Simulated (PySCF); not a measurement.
**C2H4O2 (glycolaldehyde) at 6 levels**

Wanted: a comparison of 6 runs (BLYP/def2-SVPD, M06-L/def2-SVPD, PBE/def2-SVPD, SVWN5/def2-SVPD, TPSS/def2-SVPD, r2SCAN/def2-SVPD) of C2H4O2 (glycolaldehyde). The job is set up through a Python script.

Program for the calculation: PySCF 2.14.0.

**1. The structure to begin with**

The species is C2H4O2 (8 atoms), meant as a singlet with charge 0. As SMILES, `O=CCO`. Geometry: relaxed at PBE0-D4/def2-TZVP. This is one conformer, not always the lowest.

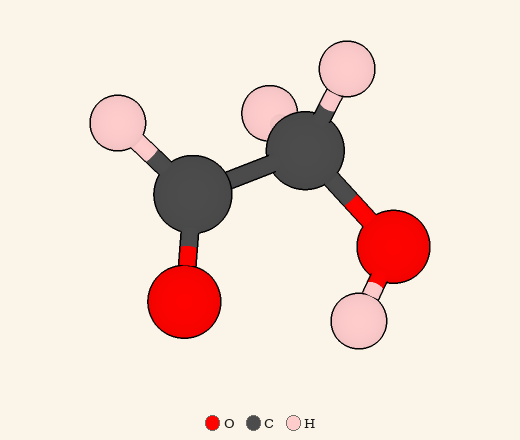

Viewed from a chosen angle; oxygen red, carbon dark grey, hydrogen pink.

**2. The energy at BLYP/def2-SVPD (run 1)**

Input file input.py:

```python
from pyscf import gto, dft

mol = gto.M(
    atom='''
O   -0.677400  -0.184900  -1.577900
C    0.186000   0.292000  -0.889600
C    0.244700   0.041200   0.584700
O   -0.787900  -0.777200   1.017500
H    0.977600   0.938900  -1.315800
H    1.230800  -0.397100   0.808100
H    0.225200   1.020400   1.089600
H   -1.306900  -0.990500   0.227600
''',
    basis='def2-svpd',
    charge=0,
    verbose=4,
    max_memory=1860,
)

mf = dft.RKS(mol, xc='blyp')
mf.grids.level = 5
mf.conv_tol = 1e-10
mf.kernel()
if not mf.converged:
    mf = mf.newton().run(mf.mo_coeff, mf.mo_occ)

etot = mf.e_tot
print(f'total energy: {etot:.8f} hartree')
```

Command:

```console
OMP_NUM_THREADS=1 python input.py
```

The log of the run:

```text
PySCF version 2.14.0

[... 82 lines left out ...]
converged SCF energy = -228.834868477209
total energy: -228.83486848 hartree
```

Run time: 27 s. Hardware: 1 thread of Arm Neoverse V1, shared host; peak memory 0.63 GiB.

**3. The energy at M06-L/def2-SVPD (run 2)**

Input file run.py:

```python
from pyscf import gto, dft

molecule = gto.M(
    atom=[
    ('O', (-0.677400, -0.184900, -1.577900)),
    ('C', (0.186000, 0.292000, -0.889600)),
    ('C', (0.244700, 0.041200, 0.584700)),
    ('O', (-0.787900, -0.777200, 1.017500)),
    ('H', (0.977600, 0.938900, -1.315800)),
    ('H', (1.230800, -0.397100, 0.808100)),
    ('H', (0.225200, 1.020400, 1.089600)),
    ('H', (-1.306900, -0.990500, 0.227600)),
],
    max_memory=1860,
    verbose=3,
    spin=0,
    basis='def2-svpd',
)

mf = dft.RKS(molecule)
mf.xc = 'm06-l'
mf.conv_tol = 1e-10
mf.grids.level = 5
mf.kernel()
if not mf.converged:
    mf = mf.newton().run(mf.mo_coeff, mf.mo_occ)

e_tot = mf.e_tot
print(f'total energy: {e_tot:.8f} hartree')
```

Command:

```console
OMP_NUM_THREADS=1 python run.py
```

The log of the run:

```text
converged SCF energy = -228.85985942798
total energy: -228.85985943 hartree
```

It took 69 s on 1 thread of Arm Neoverse V1, shared host; peak memory 0.69 GiB.

**4. A single-point energy at PBE/def2-SVPD (run 3)**

Input file geometry.xyz:

```xyz
8

O     -0.677400    -0.184900    -1.577900
C      0.186000     0.292000    -0.889600
C      0.244700     0.041200     0.584700
O     -0.787900    -0.777200     1.017500
H      0.977600     0.938900    -1.315800
H      1.230800    -0.397100     0.808100
H      0.225200     1.020400     1.089600
H     -1.306900    -0.990500     0.227600
```

Input file job.py:

```python
# O=CCO
from pyscf import gto, dft

mol = gto.M(
    atom='geometry.xyz',
    spin=0,
    basis='def2-svpd',
    max_memory=1860,
    verbose=3,
)

mf = dft.RKS(mol)
mf.xc = 'pbe'
mf.grids.level = 5
mf.conv_tol = 1e-10
mf.kernel()
if not mf.converged:
    mf = mf.newton().run(mf.mo_coeff, mf.mo_occ)

e_final = mf.e_tot
print(f'total energy: {e_final:.8f} hartree')
```

Command:

```console
OMP_NUM_THREADS=1 python job.py
```

The log of the run:

```text
converged SCF energy = -228.637408449137
total energy: -228.63740845 hartree
```

It took 31 s on 1 thread of Arm Neoverse V1, shared host; peak memory 0.63 GiB.

Runs 4 to 5 aren't shown in full; the table further down has their settings and results.

**5. A single-point energy at r2SCAN/def2-SVPD (run 6)**

Input file calc.py:

```python
from pyscf import gto, dft

mol = gto.Mole()
mol.atom = [
    ('O', (-0.677400, -0.184900, -1.577900)),
    ('C', (0.186000, 0.292000, -0.889600)),
    ('C', (0.244700, 0.041200, 0.584700)),
    ('O', (-0.787900, -0.777200, 1.017500)),
    ('H', (0.977600, 0.938900, -1.315800)),
    ('H', (1.230800, -0.397100, 0.808100)),
    ('H', (0.225200, 1.020400, 1.089600)),
    ('H', (-1.306900, -0.990500, 0.227600)),
]
mol.charge = 0
mol.verbose = 4
mol.spin = 0
mol.max_memory = 1860
mol.basis = 'def2-svpd'
mol.build()

ks = dft.RKS(mol, xc='r2scan')
ks.grids.level = 5
ks.conv_tol = 1e-10
ks.kernel()
if not ks.converged:
    ks = ks.newton().run(ks.mo_coeff, ks.mo_occ)

etot = ks.e_tot
print('E(%s) = %.9f' % ('R2SCAN', etot))
```

Command:

```console
OMP_NUM_THREADS=1 python calc.py
```

The log of the run:

```text
PySCF version 2.14.0

[... 81 lines left out ...]
converged SCF energy = -228.76613242133
E(R2SCAN) = -228.766132421
```

Run time: 59 s. Hardware: 1 thread of Arm Neoverse V1, shared host; peak memory 0.69 GiB.

**6. Overview of the runs**

```csv
run,level,energy (Eh),dipole moment (D),HOMO energy (eV),LUMO energy (eV),wall time
1,BLYP/def2-SVPD,-228.834868,2.42,-6.61,-2.33,27 s
2,M06-L/def2-SVPD,-228.859859,2.38,-6.94,-2.05,69 s
3,PBE/def2-SVPD,-228.637408,2.39,-6.67,-2.43,31 s
4,SVWN5/def2-SVPD,-227.102852,2.49,-6.81,-2.68,23 s
5,TPSS/def2-SVPD,-228.923685,2.43,-6.77,-2.24,64 s
6,r2SCAN/def2-SVPD,-228.766132,2.47,-6.97,-2.17,59 s
```

**7. Outcome**

| quantity | value |
| --- | --- |
| run 6: total energy | -228.76613 Eh |
| run 6: dipole moment | 2.47 D |
| run 6: HOMO energy | -6.97 eV |
| run 6: LUMO energy | -2.17 eV |
| run 6: HOMO–LUMO gap | 4.80 eV |

In words: The dipole moment (its size) runs from 2.38 D (M06-L/def2-SVPD) to 2.49 D (SVWN5/def2-SVPD). The HOMO–LUMO gap runs from 4.14 eV (SVWN5/def2-SVPD) to 4.89 eV (M06-L/def2-SVPD). Totals of different functionals can't be ranked against each other. All runs together took 4.5 min, the longest 69 s.
